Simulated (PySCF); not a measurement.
# One shape, several levels: C2HN (SMILES [CH]C#N)

We compute a comparison of 3 runs (U-r2SCAN/STO-3G, UCCSD(T)/STO-3G, FCI/STO-3G) of C2HN. Input form: a Python script.

Program for the calculation: PySCF 2.14.0.

2 further runs of the same task are left out: 2 set aside as unsound or not needed.

**1. The system as given**

The species is C2HN (4 atoms), meant as a triplet with charge 0. As SMILES, `[CH]C#N`. The coordinates come from a GFN2-xTB relaxation.

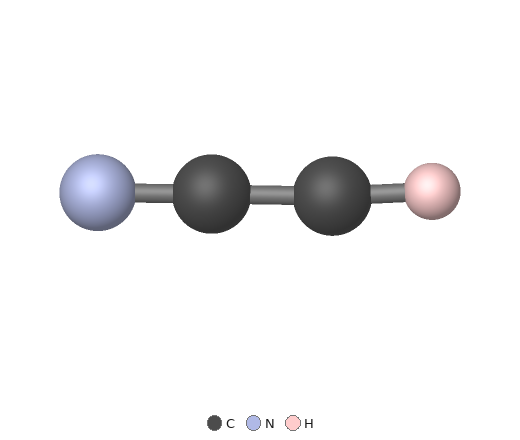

The structure, seen from a chosen angle (carbon dark grey, nitrogen light blue, hydrogen pink).

**2. A single-point energy at U-r2SCAN/STO-3G (run 1)**

Input file calc.py:

```python
from pyscf import gto, dft

mol = gto.M(
    atom=[
    ('C', (0.557530, -0.360710, 0.113220)),
    ('C', (-0.512560, 0.297740, -0.082980)),
    ('N', (-1.523420, 0.914290, -0.264090)),
    ('H', (1.478450, -0.851310, 0.233850)),
],
    verbose=3,
    max_memory=1860,
    spin=2,
    basis='sto-3g',
)

calc0 = dft.UKS(mol)
calc0.xc = 'r2scan'
calc0.grids.level = 5
calc0.conv_tol = 1e-10
calc0.kernel()
if not calc0.converged:
    calc0 = calc0.newton().run(calc0.mo_coeff, calc0.mo_occ)

etot = calc0.e_tot
print(f'total energy: {etot:.8f} hartree')
```

Command:

```sh
$ OMP_NUM_THREADS=1 python calc.py
```

What it wrote:

```text
WARN: HOMO -0.16432325011265 >= LUMO -0.16452170885518

converged SCF energy = -129.67197786185  <S^2> = 2.0794686  2S+1 = 3.0525194
total energy: -129.67197786 hartree
```

Run time: 5.4 s. Hardware: 1 thread of Arm Neoverse V1, shared host; peak memory 0.2 GiB.

**3. The energy at UCCSD(T)/STO-3G (run 2)**

Input file input.py:

```python
# [CH]C#N
from pyscf import gto, cc

mol = gto.M(
    atom='C 0.557530 -0.360710 0.113220; C -0.512560 0.297740 -0.082980; N -1.523420 0.914290 -0.264090; H 1.478450 -0.851310 0.233850',
    spin=2,
    verbose=3,
    max_memory=1860,
    basis='sto-3g',
)

myscf = mol.UHF()
myscf.conv_tol = 1e-10
myscf.kernel()
if not myscf.converged:
    myscf = myscf.newton().run(myscf.mo_coeff, myscf.mo_occ)

mycc = cc.CCSD(myscf, frozen=3)
mycc.kernel()
e_t = mycc.ccsd_t()
energy = mycc.e_tot + e_t
print('E = %.10f Eh' % energy)
```

Command:

```sh
$ OMP_NUM_THREADS=1 python input.py
```

What it wrote:

```text
WARN: HOMO -0.0734398898255145 >= LUMO -0.0737800252811582

converged SCF energy = -129.02062490155  <S^2> = 2.4386245  2S+1 = 3.2794051
E(UCCSD) = -129.1809577893112  E_corr = -0.160332887760823
UCCSD(T) correction = -0.00205617788960036
E = -129.1830139672 Eh
```

Run time: 0.91 s. Hardware: 1 thread of Arm Neoverse V1, shared host; peak memory 0.12 GiB.

**4. A single-point energy at FCI/STO-3G (run 3)**

Input file input.xyz:

```xyz
4

C      0.557530    -0.360710     0.113220
C     -0.512560     0.297740    -0.082980
N     -1.523420     0.914290    -0.264090
H      1.478450    -0.851310     0.233850
```

Input file run.py:

```python
from pyscf import gto, scf, mcscf

system = gto.Mole()
system.atom = 'input.xyz'
system.max_memory = 1860
system.spin = 2
system.basis = 'sto-3g'
system.charge = 0
system.verbose = 3
system.build()

myscf = scf.ROHF(system)
myscf.conv_tol = 1e-10
myscf.kernel()
if not myscf.converged:
    myscf = myscf.newton().run(myscf.mo_coeff, myscf.mo_occ)

cas = mcscf.CASCI(myscf, myscf.mo_coeff.shape[-1] - 3, (system.nelec[0] - 3, system.nelec[1] - 3))  # full CI above the frozen core
cas.fix_spin_(ss=2.0)
cas.kernel()
etot = cas.e_tot
print(f'total energy: {etot:.8f} hartree')
```

Command:

```sh
$ OMP_NUM_THREADS=1 python run.py
```

What it wrote:

```text
converged SCF energy = -128.950984838755
CASCI E = -129.184605082057  E(CI) = -44.4411489792308  S^2 = 2.0000000
total energy: -129.18460508 hartree
```

Run time: 80 s. Hardware: 1 thread of Arm Neoverse V1, shared host; peak memory 0.6 GiB.

**5. All runs side by side**

| run | level | integration grid | frozen core orbitals | energy (Eh) | dipole moment (D) of the reference | HOMO energy (eV) | LUMO energy (eV) | wall time |
| --- | --- | --- | --- | --- | --- | --- | --- | --- |
| 1 | U-r2SCAN/STO-3G | 5 | – | -129.671978 | 2.72 | -4.89 | -1.11 | 5.4 s |
| 2 | UCCSD(T)/STO-3G | – | 3 | -129.183014 | 2.58 | -10.34 | 6.55 | 0.91 s |
| 3 | FCI/STO-3G | – | 3 | -129.184605 | 3.03 | – | – | 80 s |

**6. What came out**

| quantity | value |
| --- | --- |
| run 3: total energy | -129.18461 Eh |
| run 3: dipole moment (Hartree–Fock density) | 3.03 D |
| run 3: correlation energy (3 core orbitals frozen) | -233.6 mEh |

**Reading.** Against full CI in this basis: UCCSD(T) +1.6 mEh. In runs 1, 2, 3 the basis is minimal, so the values are rough. Spin contamination of the reference: run 2 ⟨S²⟩ = 2.44. All runs together took 86 s, the longest 80 s.
